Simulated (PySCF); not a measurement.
TiH₂SO₂: frequency calculation

The run: frequency calculation of TiH₂SO₂. Method and program: RKS-based B3LYP, Ti def2-SVP, S def2-SVP, O def2-SVP, H def2-SVP; non-relativistic Hamiltonian; density fitting (PySCF 2.14.0).

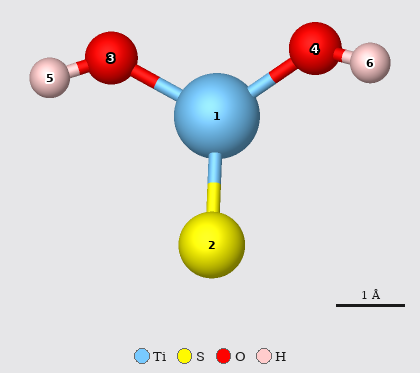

*The structure as given in the input (ball-and-stick view, seen at a tilt; atoms are numbered from 1 in the order of the input). Sticks mark near contacts.*

Results in brief:

- outcome: converged
- total energy: −1399.125721 hartree
- HOMO: −6.64 eV
- LUMO: −3.03 eV
- zero-point energy: 0.027826 hartree
- dipole moment: 1.92 D
- wavenumbers, lowest and highest: 83 and 3858 cm⁻¹
- hardware: 2 threads of Arm Neoverse N1, 98 GiB of memory available, shared host
- wall time: 1.7 min (CPU time 3 min)
- peak memory: 1.4 GiB

Input:
```python
from pyscf import gto, scf, dft
mol = gto.M(atom='''
Ti     0.249035     0.198159     0.177870
S     -1.329644    -0.243122    -1.096070
O     -0.079097     0.178427     1.947307
O      1.907045    -0.237823    -0.369754
H     -0.901854     0.043843     2.435568
H      2.218769    -0.610169    -1.204995''',
    basis={'Ti': 'def2-SVP', 'S': 'def2-SVP', 'O': 'def2-SVP', 'H': 'def2-SVP'},
    charge=0, spin=0)
mf = dft.RKS(mol, xc='B3LYP')
mf.grids.atom_grid = (75, 302)
aux = {'Ti': 'def2-universal-JKFIT', 'S': 'def2-universal-JKFIT', 'O': 'def2-universal-JKFIT', 'H': 'def2-universal-JKFIT'}
mf = mf.density_fit(auxbasis=aux)
mf.conv_tol = 1e-09
mf.diis_space = 10
mf.max_cycle = 60
mf.verbose = 4
mf.kernel()
```

The script is an equivalent of the set-up of the self-consistent field. The run itself was carried out by a driver, which started from the orbitals of the step before it where there was one and computed the further properties.

Run as:
```bash
OMP_NUM_THREADS=2 python axn.py task.json out
```

The program's output:
```
init E= -1399.1257213293
  HOMO = -0.244053982413168  LUMO = -0.111412779726566  gap/eV = 3.60935
cycle= 1 E= -1399.1257213293  delta_E= -2.27e-13  |g|= 5.03e-06  |ddm|= 6.11e-06
  HOMO = -0.244053585617097  LUMO = -0.111414264207853  gap/eV = 3.60930
Extra cycle  E= -1399.12572132917  delta_E= 1.31e-10  |g|= 2.21e-05  |ddm|= 2.1e-05
converged SCF energy = -1399.12572132917
```

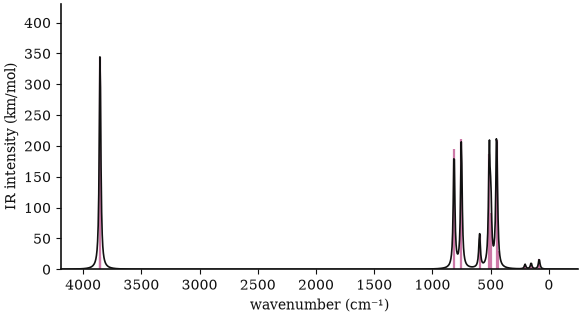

*Harmonic infrared spectrum, unscaled: sticks (degenerate modes added up, dark ones marked on the axis) with a Lorentzian envelope of 16 cm⁻¹ full width, scaled to the tallest stick.*

12 modes from 83 to 3858 cm⁻¹, none imaginary. The strongest line is at 3854 cm⁻¹ (344 km/mol). All modes, in cm⁻¹ (km/mol): 83 (16.6), 152 (9.9), 204 (7.7), 441 (29), 449 (210), 498 (92), 512 (187), 596 (56), 751 (211), 814 (196), 3854 (344), 3858 (19.7).

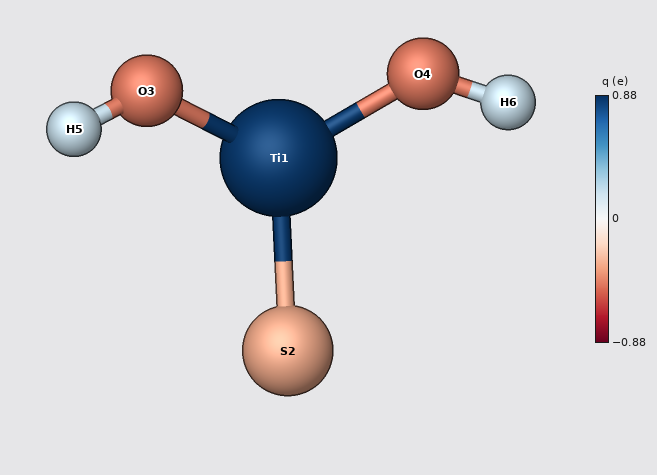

*Mulliken charges, as the colour of each atom (ball-and-stick view, seen at a tilt; atoms are numbered from 1 in the order of the input).*

By element: Ti +0.84, S −0.32, O −0.46 and H +0.20 e.
